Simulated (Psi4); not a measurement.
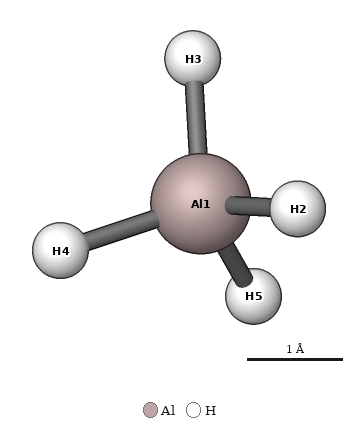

Fig. 1: The input geometry (ball-and-stick view, seen at a tilt; atoms are numbered from 1 in the order of the input). Sticks mark near contacts.

# Run report: AlH₄ (charge −1), single-point calculation

AlH₄, charge −1, computed with BP86/aug-cc-pVDZ, RKS (Psi4 1.11).

The geometry comes from this level: GFN2-xTB.

The input (alh4.dat):
```
memory 1600 MB

molecule m {
  -1 1
  Al    -0.000020     0.000060    -0.001080
  H      1.443510    -0.504270     0.556410
  H     -1.182970    -0.604500     0.939130
  H     -0.203840    -0.517130    -1.530710
  H     -0.056670     1.625850     0.036250
  symmetry c1
}

set {
  basis aug-cc-pVDZ
  puream true
  scf_type pk
  dft_radial_points 75
  dft_spherical_points 302
}

energy("bp86")
```

Command:
```bash
psi4 -i alh4.dat -o alh4.out -n 1
```

Output:
```
Psi4 1.11 release

   => Loading Basis Set <=

    Name: AUG-CC-PVDZ
    Role: ORBITAL
    Keyword: BASIS

         ---------------------------------------------------------
                                   SCF
                              RKS Reference
                        1 Threads,   1525 MiB Core
         ---------------------------------------------------------

  ==> Geometry <==

    Molecular point group: c1
    Full point group: C1

    Geometry (in Angstrom), charge = -1, multiplicity = 1:

       Center              X                  Y                   Z               Mass
    ------------   -----------------  -----------------  -----------------  -----------------
         AL          -0.000003574673     0.000009424138    -0.000175483942    26.981538530000
         H            1.443526425327    -0.504320575862     0.557314516058     1.007825032230
         H           -1.182953574673    -0.604550575862     0.940034516058     1.007825032230
         H           -0.203823574673    -0.517180575862    -1.529805483942     1.007825032230
         H           -0.056653574673     1.625799424138     0.037154516058     1.007825032230

  Running in c1 symmetry.

  Rotational constants: A =      2.37020  B =      2.36768  C =      2.36687 [cm^-1]
  Rotational constants: A =  71056.81691  B =  70981.25435  C =  70956.97818 [MHz]
  Nuclear repulsion =   18.102884358391940

  Charge       = -1
  Multiplicity = 1
  Electrons    = 18
  Nalpha       = 9
  Nbeta        = 9

  ==> Algorithm <==

  SCF Algorithm Type is PK.
  DIIS enabled.
  MOM disabled.
  Fractional occupation disabled.
  Guess Type is SAD.
  Energy threshold   = 1.00e-06
  Density threshold  = 1.00e-06
  Integral threshold = 1.00e-12

  ==> Primary Basis <==

  Basis Set: AUG-CC-PVDZ
    Blend: AUG-CC-PVDZ
    Number of shells: 31
    Number of basis functions: 63
    Number of Cartesian functions: 65
    Spherical Harmonics?: true
    Max angular momentum: 2

  ==> DFT Potential <==

   => LibXC <=

    Version 7.1.2

   => Composite Functional: BP86 <=

    BP86 GGA Exchange-Correlation Functional

    Deriv               =              1
    GGA                 =           TRUE
    Meta                =          FALSE

    Exchange Hybrid     =          FALSE
    MP2 Hybrid          =          FALSE

   => Exchange Functionals <=

    1.0000     XC_GGA_X_B88

   => Correlation Functionals <=

    1.0000     XC_GGA_C_P86

   => LibXC Density Thresholds  <==

    XC_GGA_C_P86:  1.00E-15
    XC_GGA_X_B88:  1.00E-15

   => Molecular Quadrature <=

    Radial Scheme          =       TREUTLER
    Pruning Scheme         =           NONE
    Nuclear Scheme         =       TREUTLER

    Blocking Scheme        =         OCTREE
    BS radius alpha        =              1
    Pruning alpha          =              1
    Radial Points          =             75
    Spherical Points       =            302
    Total Points           =         111051
    Total Blocks           =            888
    Max Points             =            256
    Max Functions          =             63
    Weights Tolerance      =       1.00E-15

  ==> Integral Setup <==

  Using in-core PK algorithm.
   Calculation information:
      Number of atoms:                   5
      Number of AO shells:              31
      Number of primitives:             81
      Number of atomic orbitals:        65
      Number of basis functions:        63

      Integral cutoff                 1.00e-12
      Number of threads:                 1

  Performing in-core PK
  Using 4066272 doubles for integral storage.
  We computed 123256 shell quartets total.
  Whereas there are 123256 unique shell quartets.

  ==> DiskJK: Disk-Based J/K Matrices <==

    J tasked:                  Yes
    K tasked:                   No
    wK tasked:                  No
    Memory [MiB]:              937
    Schwarz Cutoff:          1E-12

  Cached 100.0% of DFT collocation blocks in 0.202 [GiB].

  Minimum eigenvalue in the overlap matrix is 6.8315042813E-04.
  Reciprocal condition number of the overlap matrix is 9.2380497733E-05.
    Using symmetric orthogonalization.

  ==> Pre-Iterations <==

  SCF Guess: Superposition of Atomic Densities via on-the-fly atomic UHF (no occupation information).

   -------------------------
    Irrep   Nso     Nmo
   -------------------------
     A         63      63
   -------------------------
    Total      63      63
   -------------------------

  ==> Iterations <==

                        Total Energy        Delta E     RMS |[F,P]|

   @RKS iter SAD:  -244.36707242138684   -2.44367e+02   0.00000e+00
   @RKS iter   1:  -244.73177299379816   -3.64701e-01   5.20384e-03 ADIIS/DIIS
   @RKS iter   2:  -244.76672068799149   -3.49477e-02   4.50668e-03 ADIIS/DIIS
   @RKS iter   3:  -244.86323184061473   -9.65112e-02   5.02191e-04 ADIIS/DIIS
   @RKS iter   4:  -244.86436761594732   -1.13578e-03   9.82102e-05 DIIS
   @RKS iter   5:  -244.86440599272598   -3.83768e-05   1.04376e-05 DIIS
   @RKS iter   6:  -244.86440639721607   -4.04490e-07   7.27857e-07 DIIS
  Energy and wave function converged.

  ==> Post-Iterations <==

   Electrons on quadrature grid:
      Ntotal   =   17.9999885274 ; deviation = -1.147e-05

    Orbital Energies [Eh]
    ---------------------

    Doubly Occupied:

       1A    -55.195673     2A     -3.694426     3A     -2.297509
       4A     -2.297506     5A     -2.297501     6A     -0.168575
       7A     -0.046766     8A     -0.046614     9A     -0.046529

    Virtual:

      10A      0.110913    11A      0.110914    12A      0.110917
      13A      0.125796    14A      0.179406    15A      0.179413
      16A      0.179414    17A      0.191224    18A      0.206435
      19A      0.206484    20A      0.206572    21A      0.221330
      22A      0.221333    23A      0.329405    24A      0.362377
      25A      0.362433    26A      0.362513    27A      0.373666
      28A      0.386455    29A      0.386480    30A      0.386488
      31A      0.440305    32A      0.440328    33A      0.461431
      34A      0.461474    35A      0.461627    36A      0.556650
      37A      0.556814    38A      0.556862    39A      0.610448
      40A      0.610563    41A      0.610959    42A      0.755453
      43A      0.755514    44A      0.773231    45A      0.852888
      46A      0.853013    47A      0.853030    48A      1.075843
      49A      1.129759    50A      1.129915    51A      1.129933
      52A      1.742620    53A      1.742672    54A      1.742695
      55A      1.847308    56A      1.847434    57A      1.847766
      58A      1.884938    59A      1.885012    60A      1.924764
      61A      2.000688    62A      2.000990    63A      2.001356

    Final Occupation by Irrep:
              A
    DOCC [     9 ]
    NA   [     9 ]
    NB   [     9 ]

  @RKS Final Energy:  -244.86440639721607

   => Energetics <=

    Nuclear Repulsion Energy =             18.1028843583919397
    One-Electron Energy =                -379.3101660568339071
    Two-Electron Energy =                 136.6282266088267647
    DFT Exchange-Correlation Energy =     -20.2853513076008554
    Empirical Dispersion Energy =           0.0000000000000000
    VV10 Nonlocal Energy =                  0.0000000000000000
    Total Energy =                       -244.8644063972160723

Computation Completed

Properties will be evaluated at   0.000000,   0.000000,   0.000000 [a0]

Properties computed using the SCF density matrix

 Multipole Moments:

 ------------------------------------------------------------------------------------
     Multipole            Electronic (a.u.)      Nuclear  (a.u.)        Total (a.u.)
 ------------------------------------------------------------------------------------

 L = 1.  Multiply by 2.5417464519 to convert [e a0] to [Debye]
 Dipole X            :         -0.0001847            0.0000930           -0.0000917
 Dipole Y            :          0.0006149           -0.0002453            0.0003696
 Dipole Z            :         -0.0080859            0.0045670           -0.0035189
 Magnitude           :                                                    0.0035394

 ------------------------------------------------------------------------------------

	total time  =          2 seconds =       0.03 minutes

    Psi4 run time: 0:00:02.04
```

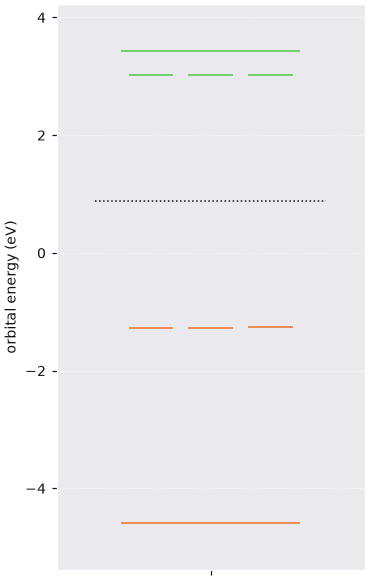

Fig. 2: Orbital energies near the frontier; the dotted line parts filled from empty levels, and levels within 0.02 eV of each other stand side by side. Highest filled −1.27 eV, lowest empty 3.02 eV, 4.29 eV apart.

Summary:

| quantity | value |
| --- | --- |
| outcome | converged |
| total energy | −244.864406 hartree |
| basis functions | 63 |
| HOMO | −1.27 eV |
| LUMO | 3.02 eV |
| hardware | 1 thread of Intel Xeon (Granite Rapids), 16 GiB of memory available, shared host |
| wall time | 2.9 s |
| peak memory | 0.52 GiB |
